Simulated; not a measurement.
# Resistance of the fcc Ag(100) / fcc Au(100) interface

How much resistance does one fcc Ag(100) / fcc Au(100) interface add to a current across the layers?

Method: plane-wave DFT, PBE, PAW files; ballistic transport by layer matching (Landauer), zero bias; PAW set soft_1, in the first sound run; inputs show where later runs differ.

### Step 1. The structure

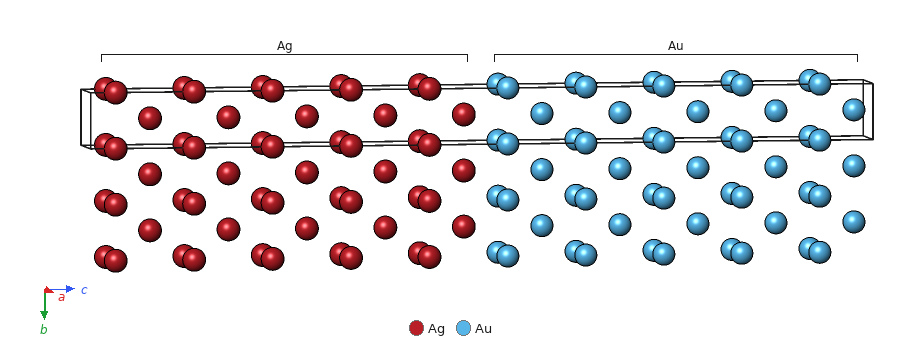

Start, viewed from the side, with the c axis across the page; silver red, gold blue. 1×3×1 cells are drawn. Some periodic images of atoms are drawn too.

The cell holds 20 atoms: 10 Ag and 10 Au. Its edges and angles: a = 2.887 Å, b = 2.887 Å, c = 40.822 Å, α = 90.0°, β = 90.0°, γ = 90.0°. It derives from Ag and Au. Regions: Ag, 10 atoms (10 Ag); Au, 10 atoms (10 Au). The structure's axis is c.

### Step 2. Transmission: PBE

Both metals share one in-plane lattice, the mean of the two, each at its own atomic volume. The two leads are named in the middle of each metal, so that only one of the cell's two interfaces is crossed. The mesh across the current, 42×42, is finer than the density's, because channels open and close sharply across the zone. Energies from -0.27 to 0.27 eV in steps of 0.036 eV cover the slope of the Fermi function at 300 K, so the program can form a conductance.

File input.yaml:

```yaml
crystal:
  lattice:
    - [2.8865689798, 0.0, 0.0]
    - [0.0, 2.8865689798, 0.0]
    - [0.0, 0.0, 40.8223661177]
  atoms:
    - { symbol: Ag, position: [0.0, 0.0, 0.0244963753] }
    - { symbol: Ag, position: [0.5, 0.5, 0.074642435] }
    - { symbol: Ag, position: [0.0, 0.0, 0.1247884946] }
    - { symbol: Ag, position: [0.5, 0.5, 0.1749345543] }
    - { symbol: Ag, position: [0.0, 0.0, 0.225080614] }
    - { symbol: Ag, position: [0.5, 0.5, 0.2752266737] }
    - { symbol: Ag, position: [0.0, 0.0, 0.3253727334] }
    - { symbol: Ag, position: [0.5, 0.5, 0.3755187931] }
    - { symbol: Ag, position: [0.0, 0.0, 0.4256648527] }
    - { symbol: Ag, position: [0.5, 0.5, 0.4758109124] }
    - { symbol: Au, position: [0.0, 0.0, 0.5258109124] }
    - { symbol: Au, position: [0.5, 0.5, 0.5756648527] }
    - { symbol: Au, position: [0.0, 0.0, 0.6255187931] }
    - { symbol: Au, position: [0.5, 0.5, 0.6753727334] }
    - { symbol: Au, position: [0.0, 0.0, 0.7252266737] }
    - { symbol: Au, position: [0.5, 0.5, 0.775080614] }
    - { symbol: Au, position: [0.0, 0.0, 0.8249345543] }
    - { symbol: Au, position: [0.5, 0.5, 0.8747884946] }
    - { symbol: Au, position: [0.0, 0.0, 0.924642435] }
    - { symbol: Au, position: [0.5, 0.5, 0.9744963753] }
kpoints:
  mp_grid: { grid: [13, 13, 1] }
hamiltonian:
  xc: pbe
  pseudopotentials: { kind: paw, paw: { folder: soft_1 } }
scf:
  occupations: { method: fermi_dirac, width: 0.1 }
output:
  transmission:
    leads: [[4, 5], [14, 15]]
    kmesh: [42, 42]
    e_range: [-0.27, 0.27]
    de: 0.036
  write_potential: true
  write_density: true
  volumetric_format: npy
  elf: true
```

Command:

```console
> dft run input.yaml --threads 4 --pin off --max-ram 15360MiB --backend cpu --events-out ev --progress --plain --runs-dir out
```

Numbers of over 12 decimals in the logs are rounded to 6 here.

What it wrote:

```text
Engine: dft, aarch64-unknown-linux-gnu
Pseudopotentials: kind: paw
Pseudopotential: Ag, paw, valence charge 19, recommended cutoff 420 eV (normal), soft_1/Ag.paw
Pseudopotential: Au, paw, valence charge 19, recommended cutoff 420 eV (normal), soft_1/Au.paw
Functional definition: PBE
  parameter kappa = 0.804
  parameter beta = 0.066725
  exchange = pbe_x(kappa = kappa, mu = beta*pi^2/3)
  correlation = pbe_c(beta = beta)
Crystal: 20 atoms, lattice volume = 340.143 Å³
Basis set: ecut = 420 eV, 6629 PW (Γ)
Bands: 228, of which v1, the nominal top of the filled ones, is band 190 counted from 1 (189 counted from 0)
Symmetry: 16 space group operations
Space group: P4/nmm (ITA 129), of the structure as read, at distance tolerance 7.0e-5 Å
k-points: 28 of 169
Non-local potential: Ag, projectors of the file, l = 0: 3, l = 1: 2, l = 2: 2, l = 3: 1
Non-local potential: Au, projectors of the file, l = 0: 3, l = 1: 2, l = 2: 2, l = 3: 1
PAW form: soft (Blöchl's): semilocal exchange-correlation on the pseudo side does not see the compensation charge
PAW one-centre angular grid: Ag, 590 points (default); XC on 64 Gauss nodes
PAW one-centre angular grid: Au, 590 points (default); XC on 64 Gauss nodes
Initial density: superposition of atomic densities (chi_scale 0.1, normalization cell, long waves of neutral atoms (reshape's long-wave potential 103.44 eV rms, cloud 2.81 Å wide))
Initial wavefunctions: pseudopotential atomic-orbital guess
Functional: x = pbe(κ = 0.804, μ = 0.219515), c = pbe(β = 0.066725)
SCF iter   1: F=—  HF=-207437.165814 eV  |F-HF|=—  |Δ(HF+E_count)|=         —  Δρ=1.30e-1  dr2=8.34e2  ethr=3.10e-3  ⟨swp⟩=4.5  Hψ=19214  notcnv=0  defer=302
preconditioner: auto → Kerker (q_TF=auto, 2.779 Å⁻¹)  [metal: Δε(μ)=0.006 eV  Ē_g=10.597 eV  σ=0.100 eV  W_gap=0.01  n_scr=128 (ndim 8)  ℏωp=29.9 eV  f_vac=0.000  D(μ)=13.27/eV (n_scr^D=110)]
SCF iter   2: F=—  HF=-207425.586991 eV  |F-HF|=—  |Δ(HF+E_count)|=    1.16e1  Δρ=6.78e-2  dr2=3.46e2  ethr=3.10e-3  ⟨swp⟩=2.0  Hψ=10143  notcnv=0  defer=622
SCF iter   3: F=—  HF=-207419.618622 eV  |F-HF|=—  |Δ(HF+E_count)|=    5.97e0  Δρ=1.88e-2  dr2=6.81e1  ethr=3.10e-3  ⟨swp⟩=2.3  Hψ=10574  notcnv=0  defer=659
SCF iter   4: F=—  HF=-207418.431656 eV  |F-HF|=—  |Δ(HF+E_count)|=    1.19e0  Δρ=8.21e-3  dr2=1.18e1  ethr=3.10e-3  ⟨swp⟩=1.7  Hψ=7415  notcnv=0  defer=673
SCF iter   5: F=—  HF=-207418.163324 eV  |F-HF|=—  |Δ(HF+E_count)|=   2.68e-1  Δρ=5.02e-3  dr2=2.75e0  ethr=3.09e-3  ⟨swp⟩=1.5  Hψ=6338  notcnv=0  defer=671
SCF iter   6: F=—  HF=-207418.103297 eV  |F-HF|=—  |Δ(HF+E_count)|=   6.00e-2  Δρ=2.06e-3  dr2=6.66e-1  ethr=7.23e-4  ⟨swp⟩=1.7  Hψ=6814  notcnv=0  defer=675
SCF iter   7: F=—  HF=-207418.088519 eV  |F-HF|=—  |Δ(HF+E_count)|=   1.48e-2  Δρ=8.32e-4  dr2=1.22e-1  ethr=1.75e-4  ⟨swp⟩=1.0  Hψ=6075  notcnv=0  defer=675
SCF iter   8: F=—  HF=-207418.084477 eV  |F-HF|=—  |Δ(HF+E_count)|=   4.04e-3  Δρ=3.76e-4  dr2=1.86e-2  ethr=3.20e-5  ⟨swp⟩=1.0  Hψ=5940  notcnv=0  defer=675
SCF iter   9: F=—  HF=-207418.083975 eV  |F-HF|=—  |Δ(HF+E_count)|=   5.02e-4  Δρ=1.51e-4  dr2=1.21e-3  ethr=4.91e-6  ⟨swp⟩=1.0  Hψ=5707  notcnv=0  defer=675
SCF iter  10: F=—  HF=-207418.083929 eV  |F-HF|=—  |Δ(HF+E_count)|=   4.59e-5  Δρ=7.84e-5  dr2=2.49e-4  ethr=3.19e-7  ⟨swp⟩=1.1  Hψ=5710  notcnv=0  defer=675
SCF iter  11: F=—  HF=-207418.083914 eV  |F-HF|=—  |Δ(HF+E_count)|=   1.53e-5  Δρ=2.67e-5  dr2=5.42e-5  ethr=6.54e-8  ⟨swp⟩=1.0  Hψ=5708  notcnv=0  defer=675
SCF iter  12: F=—  HF=-207418.083790 eV  |F-HF|=—  |Δ(HF+E_count)|=   1.24e-4  Δρ=1.61e-5  dr2=6.73e-6  ethr=1.43e-8  ⟨swp⟩=1.0  Hψ=6165  notcnv=0  defer=676
SCF iter  13: F=—  HF=-207418.083790 eV  |F-HF|=—  |Δ(HF+E_count)|=   3.76e-7  Δρ=6.17e-6  dr2=2.41e-6  ethr=1.77e-9  ⟨swp⟩=1.8  Hψ=7017  notcnv=0  defer=676
SCF iter  14: F=—  HF=-207418.083790 eV  |F-HF|=—  |Δ(HF+E_count)|=   6.76e-8  Δρ=2.33e-6  dr2=4.32e-7  ethr=6.34e-10  ⟨swp⟩=1.0  Hψ=5707  notcnv=0  defer=676
SCF iter  15: F=-207418.083790 eV  HF=-207418.083790 eV  |F-HF|=3.76e-8  |Δ(HF+E_count)|=   9.75e-9  Δρ=9.99e-7  dr2=3.89e-8  ethr=2.63e-11  ⟨swp⟩=11.0  Hψ=24975  notcnv=0
SCF 1 converged in 15 iterations: F = -207418.083790 eV  dr2 = 3.89e-8
  greatest PAW one-centre occupation: 1.001 electrons in one spin orbital (limit 2), on the Ag atom at site 8 (counted from 0), in its partial waves of l = 0
transmission: 735 of 7337 steps passed
transmission: 1468 of 7337 steps passed
[...]
transmission: 7337 of 7337 steps passed
SCF converged after 15 iterations
Free energy (F): -207418.083790 eV
Harris-Foulkes:  -207418.083790 eV  (|F-HF|=3.76e-8)
Internal energy: -207417.903706 eV  (E = F + TS)
E sigma→0 (E₀):  -207417.993748 eV
Entropy (-TS):   -0.180084 eV (-9.004 meV/atom)
Fermi energy:    19.016336 eV
--- Per-component energies (eV) ---
  E_band       = -4426.345711
  E_kinetic    = 10462.543983
  E_local      = -37785.109460  (includes V_loc(G=0)·N_el)
  E_nonlocal   = 1296.406727
  E_hartree    = 17596.903302
  E_xc         = -3748.086568
  E_vxc        = -4634.311347  (∫ρ·V_xc dr)
  E_paw        = -136868.550587  (= ΣΔE_a)
  E_vpaw       = -8959.698366  (= ΣTr[D̂ρ^β])
  E_aug_tail   = 0.020864  (compensation charges beyond the density's cutoff)
  E_ewald      = -58372.031966
  E_smearing   = -0.180084  (= −TS)
  E_closure    = -0.000000  (closes the sum)
  Σ components = -207418.083790   (vs F -207418.083790, Δ=0.00e0)
--- Band table (eV; the first three rows and the last of 28) ---
  k-point 0: bands = [... 186 lower, 16.7604, 16.7612, 16.7950, 16.8686, 16.9373, 17.0408, 17.0408, 17.2584, ... 34 higher]
  k-point 1: bands = [... 186 lower, 16.7093, 16.7365, 16.7999, 16.8383, 16.9465, 17.1049, 17.2384, 17.3697, ... 34 higher]
  k-point 2: bands = [... 186 lower, 16.7277, 16.8915, 17.0310, 17.0618, 17.0805, 17.1270, 17.1598, 18.1827, ... 34 higher]
  k-point 27: bands = [... 186 lower, 21.0182, 21.0631, 21.7111, 21.7174, 21.9862, 22.0083, 22.7717, 22.8087, ... 34 higher]
--- Transmission ---
  basis      : 69 plane waves across, 29 finite elements along
  points     : 253, standing for a mesh of 42 x 42
  filling    : by the input's occupations and mesh, since the crystals that have channels conduct as metals do. If one of these is a semiconductor, that mesh has misplaced its level
  energies   : 16 from -0.270000 to 0.270000 eV about the Fermi level, 0.036000 eV apart; the leads are filled to 0.000000 eV, and channels, transmission and decay are at 0.018000 eV
  crystal 0  : Ag1, at the sites [4, 5], period 2.0471 Å, over 20.47 Å; its Hamiltonian steps by up to 0.8 meV
    offset         : up to 0.0000 Å between an atom of the period and one for which it stands
    filled         : 30.4 meV over the level at which it is neutral
    channels       : 9.212018e-1 a spin
    conductance    : 8.6048e14 S/m² at 300 K; may be off by some 0.0 % by where its bands' edges are placed, 2.3 % from the k-mesh, 0.1 % from the distance to neutral
    slowest decay  : 0.0441 /Å at (0.4762, 0.0476)
  crystal 1  : Au1, at the sites [14, 15], period 2.0352 Å, over 20.35 Å; its Hamiltonian steps by up to 0.3 meV
    offset         : up to 0.0000 Å between an atom of the period and one for which it stands
    filled         : 2.4 meV over the level at which it is neutral
    channels       : 9.529478e-1 a spin
    conductance    : 8.8760e14 S/m² at 300 K; may be off by some 0.0 % by where its bands' edges are placed, 2.2 % from the k-mesh, 0.0 % from the distance to neutral
    slowest decay  : 0.0436 /Å at (0.4762, 0.3810)
  junction   : crystal 0 to crystal 1, 10.91 to 29.29 Å
    transmission   : 8.809403e-1 a spin
    conductance    : 8.2224e14 S/m² at 300 K (8.2036e14 on every other point, 8.2223e14 on every other energy)
    error estimate : 0.0 % from the energy spacing and 0.0 % from band edges of the leads and from resonances (wavevectors taken as independent; lower de), 1.9 % from the k-mesh, 0.0 % from the steps of its leads' Hamiltonians or their offsets (lay more layers), 0.1 % from the distance to neutral
    resistance     : 7.1756e-5 Ω µm² beyond half of each lead's own
```

It took 3.4 min on 4 threads of Arm Neoverse V1, shared host; peak memory 2.4 GiB.

This step gave:

| Property | Result |
| --- | --- |
| free energy | -207418.0838 eV |
| energy at zero smearing | -207417.9937 eV |
| Fermi energy | 19.02 eV |
| cell area | 8.332 Å² |
| step of the lead's potential | 0.8 meV |
| ballistic conductance of the lead | 8.60e14 S/m² |
| estimated errors of the lead's conductance | 0, 2.3, 0.1 % (band edges, k-mesh, distance from neutral) |
| lead conductance per cell | 0.9254 G₀ |
| step of the upper lead's potential | 0.3 meV |
| ballistic conductance of the upper lead | 8.88e14 S/m² |
| conductance of the junction | 8.22e14 S/m² |
| junction conductance per cell | 0.8842 G₀ |
| estimated errors of the junction's conductance | 0, 0, 1.9, 0, 0.1 % (energy step, band edges, k-mesh, leads' steps, distance from neutral) |
| area resistance that the stack adds (contact term taken off, spin by spin) | 0.07176 fΩ m² |

Per spin. Transmission, zone mean against energy, zero at the Fermi level:

```tsv
energy (eV)	transmission, zone mean
-0.270	0.848
-0.234	0.858
-0.198	0.865
-0.162	0.871
-0.126	0.877
-0.090	0.881
-0.054	0.884
-0.018	0.887
0.018	0.881
0.054	0.885
0.090	0.890
0.126	0.894
0.162	0.897
0.198	0.901
0.234	0.909
0.270	0.913
```

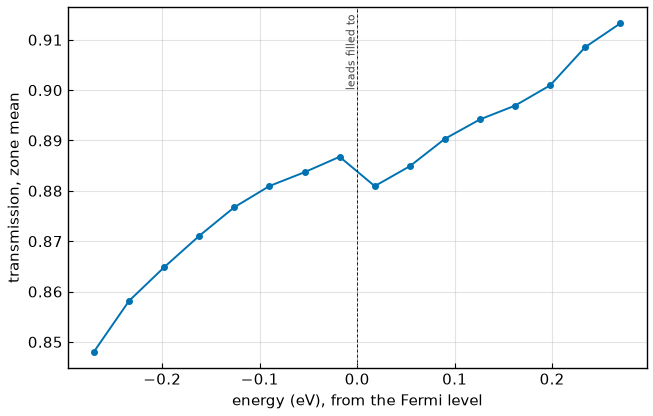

Transmission, zone mean against energy.

Per spin. The open channels, zone mean by energy, zero at the Fermi level:

```tsv
energy (eV)	lead	upper lead
-0.270	0.892	0.912
-0.234	0.910	0.921
-0.198	0.910	0.926
-0.162	0.910	0.930
-0.126	0.912	0.939
-0.090	0.926	0.939
-0.054	0.930	0.953
-0.018	0.926	0.957
0.018	0.921	0.953
0.054	0.930	0.955
0.090	0.930	0.955
0.126	0.935	0.964
0.162	0.930	0.969
0.198	0.935	0.964
0.234	0.939	0.976
0.270	0.948	0.976
```

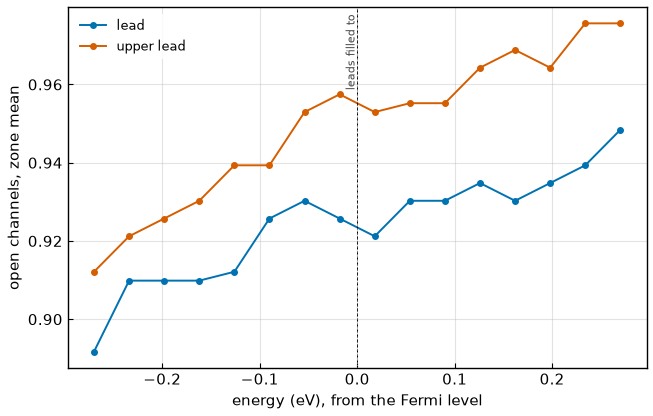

Open channels, zone mean, plotted against energy.

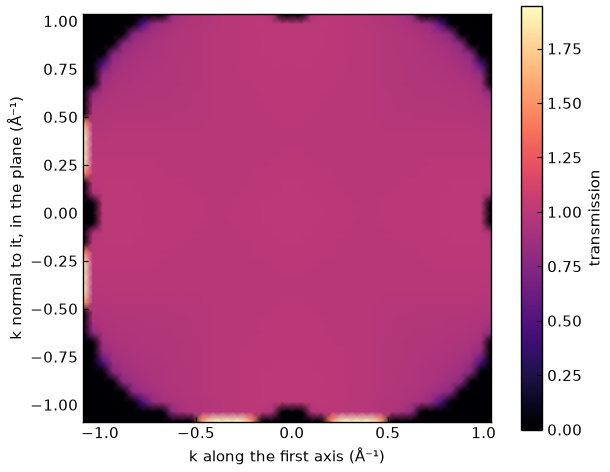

Transmission over k1 and k2. At -0.0180 eV from the Fermi level (the log's summary may quote the solved energy on the other side of it).

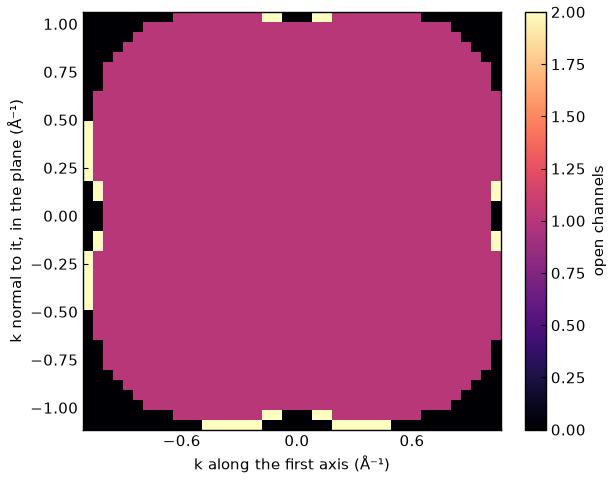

Open channels over k1 and k2. At -0.0180 eV from the Fermi level (the log's summary may quote the solved energy on the other side of it).

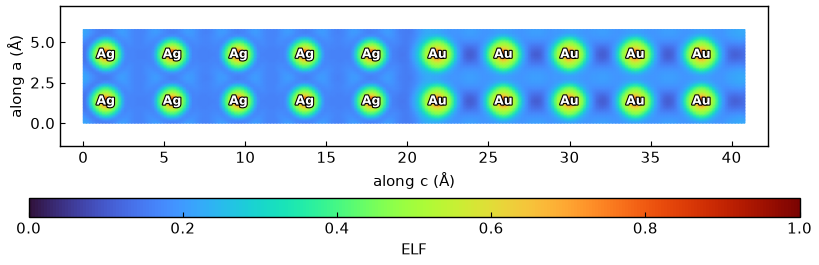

ELF in the ca plane at fractional y = 0.000, with atoms of Ag and Au within 0.2 Å of it. It is the smooth field of the valence electrons, not physical close to the nuclei. The map starts off the cell's origin, so that atoms lie inside it.

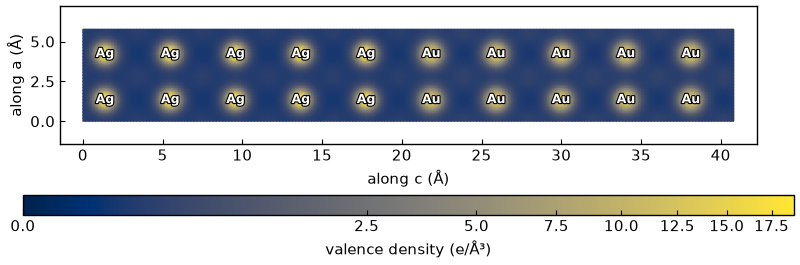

Valence density in the ca plane at fractional y = 0.000, with atoms of Ag and Au within 0.2 Å of it. It is the smooth field of the valence electrons, not physical close to the nuclei. The map starts off the cell's origin, so that atoms lie inside it. The colour scale is stretched toward low values.

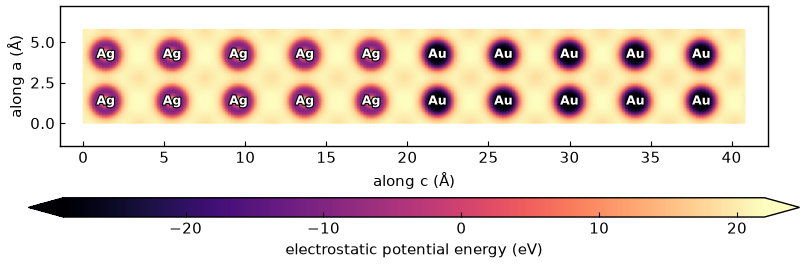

Electrostatic potential energy in the ca plane at fractional y = 0.000, with atoms of Ag and Au within 0.2 Å of it. With pseudopotentials it is smooth inside the atoms' cores, unlike the true potential. The map starts off the cell's origin, so that atoms lie inside it.

The larger of the two leads' potential steps is 0.8 meV from period to period, small in itself. The program estimates the junction's conductance to 1.9 % from the k-mesh, 0.1 % from the leads' distance from neutral and 0 % from their steps.

### Step 3. Resistance: PBE

This step: plane-wave DFT, PBE, PAW files; ballistic transport by layer matching (Landauer), zero bias; specific resistance of one interface, 1/T less the mean of the leads' 1/N; PAW set soft_1.

Numbers from this step:

```yaml
area_resistance: 0.07304 fΩ m²
t_over_the_leads_mean_channel_count: 0.9397
twice_the_interface_resistance_2ar_or_2ar_star_for_magnets: 0.1461 fΩ m²
```

Twice the interface resistance is 0.146 fΩ m² here.

By hand, with T and the leads' channels N averaged over the energies near the Fermi level: RA = A (h/2e²)(1/T − ½[1/N₁ + 1/N₂]) = 8.332×10⁻²⁰ m² × 12 906 Ω × (1/0.8841 − ½[1/0.9269 + 1/0.9546]) = 0.0730 fΩ m².

### Step 4. Transmission: PBE, coarse mesh, least span asked of the mesh across the current 40 Å

The same cell on a mesh a third as fine shows what a quick run would give. To save time only the energies from -0.06 to 0.06 eV are solved. The mesh is 14×14 and the cutoff, the files' own for this level, 420 eV.

This step: plane-wave DFT, PBE, PAW files; ballistic transport by layer matching (Landauer), zero bias; PAW set soft_1.

input.yaml, as its differences from that of step 2:

```diff
@@ -36,5 +36,5 @@
     leads: [[4, 5], [14, 15]]
-    kmesh: [42, 42]
-    e_range: [-0.27, 0.27]
-    de: 0.036
+    kmesh: [14, 14]
+    e_range: [-0.06, 0.06]
+    de: 0.04
   write_potential: true
@@ -42,2 +42 @@
   volumetric_format: npy
-  elf: true
```

What it wrote:

```text
[...]
Crystal: 20 atoms, lattice volume = 340.143 Å³
Basis set: ecut = 420 eV, 6629 PW (Γ)
Bands: 228, of which v1, the nominal top of the filled ones, is band 190 counted from 1 (189 counted from 0)
Symmetry: 16 space group operations
[...]
k-points: 28 of 169
[...]
SCF iter   1: F=—  HF=-207437.165814 eV  |F-HF|=—  |Δ(HF+E_count)|=         —  Δρ=1.30e-1  dr2=8.34e2  ethr=3.10e-3  ⟨swp⟩=4.5  Hψ=19214  notcnv=0  defer=302
[...]
SCF iter  15: F=-207418.083790 eV  HF=-207418.083790 eV  |F-HF|=3.76e-8  |Δ(HF+E_count)|=   9.75e-9  Δρ=9.99e-7  dr2=3.89e-8  ethr=2.63e-11  ⟨swp⟩=11.0  Hψ=24975  notcnv=0
SCF 1 converged in 15 iterations: F = -207418.083790 eV  dr2 = 3.89e-8
[...]
transmission: 110 of 1044 steps passed
transmission: 210 of 1044 steps passed
[...]
transmission: 1044 of 1044 steps passed
SCF converged after 15 iterations
Free energy (F): -207418.083790 eV
[...]
Internal energy: -207417.903706 eV  (E = F + TS)
E sigma→0 (E₀):  -207417.993748 eV
Entropy (-TS):   -0.180084 eV (-9.004 meV/atom)
Fermi energy:    19.016336 eV
[...]
--- Band table (eV; the first three rows and the last of 28) ---
  k-point 0: bands = [... 186 lower, 16.7604, 16.7612, 16.7950, 16.8686, 16.9373, 17.0408, 17.0408, 17.2584, ... 34 higher]
  k-point 1: bands = [... 186 lower, 16.7093, 16.7365, 16.7999, 16.8383, 16.9465, 17.1049, 17.2384, 17.3697, ... 34 higher]
  k-point 2: bands = [... 186 lower, 16.7277, 16.8915, 17.0310, 17.0618, 17.0805, 17.1270, 17.1598, 18.1827, ... 34 higher]
  k-point 27: bands = [... 186 lower, 21.0182, 21.0631, 21.7111, 21.7174, 21.9862, 22.0083, 22.7717, 22.8087, ... 34 higher]
--- Transmission ---
  basis      : 69 plane waves across, 29 finite elements along
  points     : 36, standing for a mesh of 14 x 14
[...]
channels       : 9.234694e-1 a spin
    conductance    : none, the energies end too early or step too widely for 300 K: set another output.transmission.e_range or a lower de, or, where they end at an eighth of basis.ecutwfc, a higher one
    slowest decay  : 0.1683 /Å at (0.4286, 0.4286)
[...]
channels       : 9.438776e-1 a spin
[...]
slowest decay  : 0.1535 /Å at (0.5000, 0.2857)
  junction   : crystal 0 to crystal 1, 10.91 to 29.29 Å
    transmission   : 8.896094e-1 a spin
[...]
```

Elapsed: 67 s, on 4 threads; peak memory 2.4 GiB; 4.4 min of CPU time.

The run finished; it serves as a test, and its numbers are not taken as the result.

### Step 5. Resistance: PBE, coarse mesh

This step: plane-wave DFT, PBE, PAW files; ballistic transport by layer matching (Landauer), zero bias; specific resistance of one interface, 1/T less the mean of the leads' 1/N; PAW set soft_1.

Numbers from this step:

| Item | Value |
| --- | --- |
| area resistance | 0.04945 fΩ m² |
| T over the leads' mean channel count | 0.9592 |
| twice the interface resistance (2AR, or 2AR* for magnets) | 0.09891 fΩ m² |

Twice the interface resistance is 0.0989 fΩ m² here, against 0.146 in the first run; 95.9 % of the two leads' mean channel count pass, 94.0 % before.

[end of part 1 of 2]

[Logs are printed without paths, hosts, clocks, repeated set-up lines and the standing remarks that a program may print on its own settings, such as how far it seeks lower states.]

[Hosts, paths, dates, database ids (printed as entryN), source tags and the programs' standing remarks are cut or masked in the printed files.]
